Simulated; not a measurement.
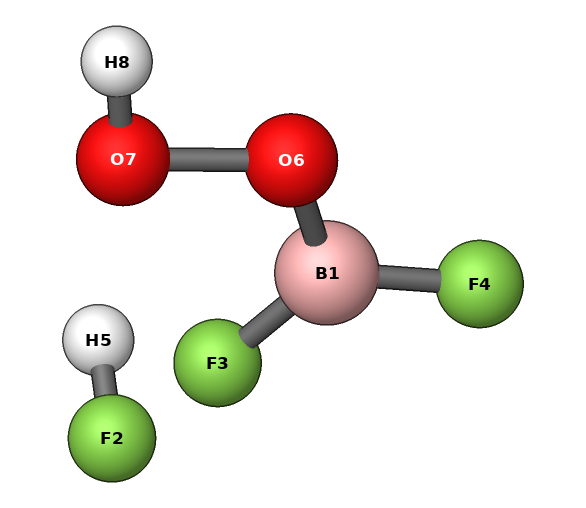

The questions are on Mulliken charges. Computed geometry: PBE0-D4/def2-TZVP optimisation. Properties computed with RKS PBE0-D4/def2-TZVP.

List the Mulliken charges.

| atom | value (e) |
| --- | --- |
| B1 | 0.56 |
| F2 | −0.43 |
| F3 | −0.20 |
| F4 | −0.21 |
| H5 | 0.41 |
| O6 | −0.18 |
| O7 | −0.31 |
| H8 | 0.36 |

Mulliken values depend strongly on the basis set and can even reverse the polarity of a bond.

Cost: the PBE0-D4/def2-TZVP run behind this (8 atoms in its input) took 2.6 min of wall time on 4 threads of Intel Xeon at 2.5 GHz. The host was shared with other jobs. The program was a development build.
